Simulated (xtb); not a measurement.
# AlSiH3OF2 ((F)2Al-O-SiH3): GFN1-xTB

Aim: the vertical ionisation energy of AlSiH3OF2 ((F)2Al-O-SiH3) at GFN1-xTB, from 2 runs. 

The calculation is run with xtb 6.7.1.

16 further runs of the same task are left out: 16 set aside as unsound or not needed.

## (1) Starting point

AlSiH3OF2: 8 atoms, total charge 0, spin state singlet. The shape comes from GFN2-xTB, which is rough for such elements, and wasn't checked as a minimum.

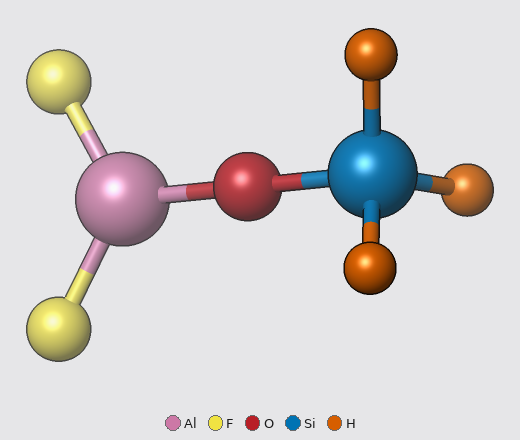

The structure, seen from a chosen angle (aluminium pink, fluorine yellow, oxygen red, silicon blue, hydrogen orange).

## (2) Energy and gradient at GFN1-xTB

struc.tmol

```
$coord
      2.826633439954      1.807712010817     -0.430044974181  al
      3.469026938759      4.204640627292      1.426044025426  f
      4.831557269137      1.102163864927     -2.685206336787  f
      0.221286929194      0.145149863633     -0.038607104726  o
     -2.370037813722     -1.513897392960      0.359029066418  si
     -4.225257539312      0.232511902374      1.428292799515  h
     -1.681346024863     -3.553384312963      2.093646470734  h
     -3.071863199147     -2.424896563120     -2.153153946399  h
$end
```

Launch:

```sh
$ xtb --gfn1 --grad -- struc.tmol | tee struc.out
```

Standard output:

```text
* xtb version 6.7.1
[...]
[WARNING] Please study the warnings concerning your input carefully
-1- prog_main_parseArguments: The use of '--gfn1' is discouraged, please use '--gfn 1' next time
########################################################################
[...]
          :  # basis functions                  38          :
[...]
          :  # electrons                        30          :
[...]
          :  Hamiltonian                  GFN1-xTB          :
[...]
          :  net charge                          0          :
          :  unpaired electrons                  0          :
[...]
   *** convergence criteria satisfied after 10 iterations ***
[...]
         ::                     SUMMARY                     ::
         :::::::::::::::::::::::::::::::::::::::::::::::::::::
         :: total energy             -20.012458841443 Eh    ::
         :: gradient norm              0.032103002655 Eh/a0 ::
         :: HOMO-LUMO gap              3.677539546317 eV    ::
         ::.................................................::
         :: SCC energy               -20.084562050467 Eh    ::
         :: -> electrostatic           0.073063812213 Eh    ::
         :: repulsion energy           0.074121161218 Eh    ::
         :: dispersion energy         -0.002017952194 Eh    ::
         :: halogen bond corr.         0.000000000000 Eh    ::
         :: add. restraining           0.000000000000 Eh    ::
         :: total charge               0.000000000000 e     ::
         :::::::::::::::::::::::::::::::::::::::::::::::::::::
[...]
        15        2.0000           -0.4606198             -12.5341 (HOMO)
        16                         -0.3254727              -8.8566 (LUMO)
[...]
     #   Z sym  total        # sym  WBO       # sym  WBO       # sym  WBO
 ---------------------------------------------------------------------------
     1  13 al   3.504 --     3 f    1.123     2 f    1.123     4 o    1.062
                             5 si   0.131
     2   9 f    1.216 --     1 al   1.123
     3   9 f    1.216 --     1 al   1.123
     4   8 o    2.482 --     5 si   1.329     1 al   1.062
     5  14 si   4.239 --     4 o    1.329     6 h    0.919     8 h    0.919
                             7 h    0.917     1 al   0.131
     6   1 h    0.991 --     5 si   0.919
     7   1 h    0.991 --     5 si   0.917
     8   1 h    0.991 --     5 si   0.919
 ---------------------------------------------------------------------------
[...]
          | TOTAL ENERGY              -20.012458841443 Eh   |
          | GRADIENT NORM               0.032103002655 Eh/α |
          | HOMO-LUMO GAP               3.677539546317 eV   |
           -------------------------------------------------
[...]
```

Standard error:

```text
normal termination of xtb
```

Run time: 0.048 s. Hardware: 1 thread of AMD EPYC 7R13 (Zen 3), shared host.

## (3) The doublet cation, same level

.CHRG

```
1
```

.UHF

```
1
```

start.xyz

```xyz
8
AlF2H3OSi
Al     1.49579     0.95660    -0.22757
F      1.83573     2.22500     0.75463
F      2.55675     0.58324    -1.42095
O      0.11710     0.07681    -0.02043
Si    -1.25417    -0.80112     0.18999
H     -2.23591     0.12304     0.75582
H     -0.88973    -1.88037     1.10791
H     -1.62556    -1.28320    -1.13940
```

Launch:

```sh
$ xtb --gfn 1 --grad -- start.xyz | tee out.txt
```

Standard output:

```text
* xtb version 6.7.1
[...]
          :  # basis functions                  38          :
[...]
          :  # electrons                        29          :
[...]
          :  Hamiltonian                  GFN1-xTB          :
[...]
          :  net charge                          1          :
          :  unpaired electrons                  1          :
[...]
   *** convergence criteria satisfied after 47 iterations ***
[...]
         ::                     SUMMARY                     ::
         :::::::::::::::::::::::::::::::::::::::::::::::::::::
         :: total energy             -19.443553832912 Eh    ::
         :: gradient norm              0.083730172294 Eh/a0 ::
         :: HOMO-LUMO gap              4.902875455601 eV    ::
         ::.................................................::
         :: SCC energy               -19.515657041939 Eh    ::
         :: -> electrostatic           0.150844693528 Eh    ::
         :: repulsion energy           0.074121161221 Eh    ::
         :: dispersion energy         -0.002017952194 Eh    ::
         :: halogen bond corr.         0.000000000000 Eh    ::
         :: add. restraining           0.000000000000 Eh    ::
         :: total charge               1.000000000000 e     ::
         :::::::::::::::::::::::::::::::::::::::::::::::::::::
[...]
        15        1.5247           -0.6774391             -18.4341 (HOMO)
        16                         -0.4972617             -13.5312 (LUMO)
[...]
     #   Z sym  total        # sym  WBO       # sym  WBO       # sym  WBO
 ---------------------------------------------------------------------------
     1  13 Al   3.365 --     3 F    1.173     2 F    1.173     4 O    0.898
     2   9 F    1.263 --     1 Al   1.173
     3   9 F    1.263 --     1 Al   1.173
     4   8 O    2.490 --     5 Si   1.502     1 Al   0.898
     5  14 Si   3.710 --     4 O    1.502     6 H    0.698     8 H    0.698
                             7 H    0.697
     6   1 H    0.752 --     5 Si   0.698
     7   1 H    0.752 --     5 Si   0.697
     8   1 H    0.752 --     5 Si   0.698
 ---------------------------------------------------------------------------
[...]
          | TOTAL ENERGY              -19.443553832912 Eh   |
          | GRADIENT NORM               0.083730172294 Eh/α |
          | HOMO-LUMO GAP               4.902875455601 eV   |
           -------------------------------------------------
[...]
```

Standard error:

```text
normal termination of xtb
```

Run time: 0.055 s. Hardware: 1 thread of AMD EPYC 7R13 (Zen 3), shared host.

## (4) Summary of results

Level: GFN1-xTB.

| quantity | value |
| --- | --- |
| singlet AlSiH3OF2: total energy | -20.01246 Eh |
| singlet AlSiH3OF2: dipole moment | 1.43 D |
| singlet AlSiH3OF2: HOMO energy | -12.53 eV |
| singlet AlSiH3OF2: LUMO energy | -8.86 eV |
| singlet AlSiH3OF2: HOMO–LUMO gap | 3.68 eV |
| singlet AlSiH3OF2: dispersion energy | -5.30 kJ/mol |
| singlet AlSiH3OF2: largest force on an atom | 1.130 eV/Å |
| doublet cation: total energy | -19.44355 Eh |
| doublet cation: HOMO energy (partly filled) | -18.43 eV |
| doublet cation: LUMO energy | -13.53 eV |
| doublet cation: dispersion energy | -5.30 kJ/mol |
| doublet cation: largest force on an atom | 2.865 eV/Å |
| vertical ionisation energy (to the doublet cation) | 15.481 eV |

The vertical ionisation energy comes to 15.48 eV (357 kcal/mol). The largest force (singlet AlSiH3OF2) is 1.13 eV/Å: the shape isn't a stationary point for this species at this level. xTB total energies overstate such differences by several eV unless an empirical shift is taken off; none is applied here. Mulliken charges (singlet AlSiH3OF2) run from -0.43 on O4 to +0.81 on Al1. Mulliken charges (doublet cation) run from -0.40 on O4 to +0.91 on Al1.
